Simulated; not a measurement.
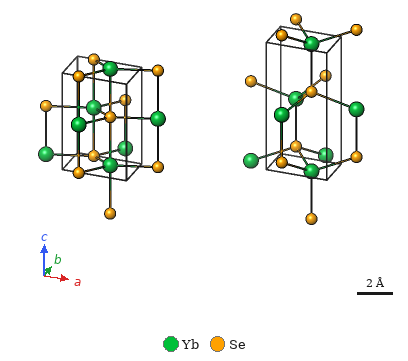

Two geometries of crystalline YbSe (built on the wurtzite type), drawn at one scale. One is the start of a relaxation, the other its converged end. Style: ball-and-stick. Shown: the cell of the calculation, slightly off an axis.

These are results of DFT PBEsol, scalar-relativistic, plane waves, PAW, not measurements. Set-up: plane-wave cutoff 420 eV; k-point mesh 8 × 8 × 4; occupations gaussian; smearing width 0.05 eV; no spin polarisation; cell and atoms relaxed; force threshold 0.01 eV/Å; at most 60 steps.

Which geometry has the lower energy?

The left one is the relaxed one. After 9 accepted moves (11 points after the start) the energy has fallen by 0.738 eV per cell of the calculation. The largest force component goes from 0.06 to under 0.0001 eV/Å. Pressure: −1.35 GPa at the start and 0.00 GPa at the end. At 2 points the geometry stayed and the basis and grid were re-selected for the new cell (energy shift of 0.7 meV per cell of the calculation at most each time). The largest moves relative to the cell, 0.36 Å, are those of Yb and Se atoms. Largest moves by element: Se 0.36 Å, Yb 0.36 Å. Cell: a = b 4.601 → 4.878 Å (+6.0 %), c 7.535 → 5.715 Å (−24.1 %). Volume −14.7 %. Near-neighbour distances that change, for instance: Se–Yb 4.711 → 2.858 Å, Se–Yb 2.824 → 2.858 Å. New bonds form: Se–Yb (4.71 → 2.86 Å). Bond angles that change, for instance: Yb–Se–Yb 109.6° → 90.0°, Se–Yb–Se 109.6° → 90.0°, Yb–Se–Yb 109.4° → 120.0°. The space group (tolerance 0.01 Å) goes from P6_3mc (No. 186) to P6_3/mmc (No. 194). The run took about 9 core-minutes on a shared host.

Limits of the set-up: 4f states are treated without a Hubbard U.
